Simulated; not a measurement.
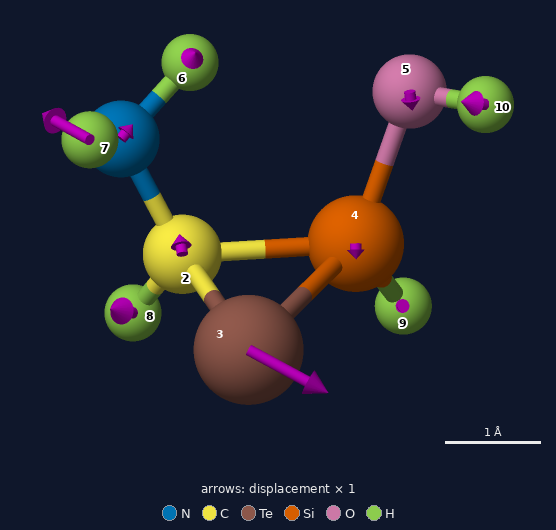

This is a relaxation of CH₅NOSiTe. The starting structure is drawn; purple arrows show the displacements, at their true length. The two geometries are superimposed by the best rigid fit.

The picture is a ball-and-stick view, seen at a tilt.

The run was meant to prepare an end point of a later path (inversion) calculation, from a guessed geometry; whether the relaxed structure still is that end point isn't judged here.

The calculation used RKS B3LYP-D4/def2-SVP.

The input:
```yaml
crystal:
  periodic: [false, false, false]
  atoms:
    - { symbol: "N", position_ang: [-0.2569, 0.2352, 1.4819] }
    - { symbol: C, position_ang: [0.2054, -0.6894, 0.5115] }
    - { symbol: Te, position_ang: [2.2244, -0.322, 0.0194] }
    - { symbol: Si, position_ang: [0.129, -0.0901, -1.219] }
    - { symbol: O, position_ang: [-0.5238, 1.505, -1.3149] }
    - { symbol: H, position_ang: [-0.76503, 1.04255, 0.95959] }
    - { symbol: H, position_ang: [0.51112, 0.64268, 2.01397] }
    - { symbol: H, position_ang: [-0.0449, -1.7245, 0.6952] }
    - { symbol: H, position_ang: [-0.4364, -1.0909, -2.123] }
    - { symbol: H, position_ang: [0.0256, 1.9384, -1.9796] }
basis:
  gaussian: { orbitals: def2-SVP }
hamiltonian:
  xc: b3lyp
  dispersion: d4
relax:
  f_tol: 0.015
  max_steps: 40
output:
  orbitals: {}
```

Command:
```bash
dft run input.yaml --threads 2 --pin off --max-ram 3072MiB --backend cpu --events-out ev --progress --plain --runs-dir out
```

Question: Describe the change and its energy.

Answer: Te3 moves most after the best rigid fit: 0.96 Å. By element the largest moves are Te 0.96 Å, H 0.89 Å, C 0.24 Å, O 0.22 Å, N 0.20 Å, Si 0.17 Å. Among the contacts that change: C2–Te3 2.110 → 2.979 Å, N1–Te3 2.934 → 3.802 Å, N1–C2 1.418 → 1.323 Å, N1–H6 1.088 → 1.020 Å. Bonds break, among them: C2–Te3 (2.11 → 2.98 Å). Bond angles that change, for instance: C2–Si4–Te3 57.0° → 87.2°, C2–N1–H7 111.9° → 123.1°, H6–N1–H7 107.8° → 117.8°. Over 14 accepted moves (15 points after the start) the energy falls by 30.4 kcal/mol. The largest force component goes from 2.6 to 0.014 eV/Å. The line search rejected the trial step at point 13 of the run, counted from 0.

Timing: a run of the B3LYP-D4/def2-SVP relaxation behind this (10 atoms in its input) took 1.7 min on 2 threads of Intel Xeon Platinum 8259CL (Skylake/Cascade Lake), with a peak memory of 0.31 GiB. The host was shared, and the program was a development build.
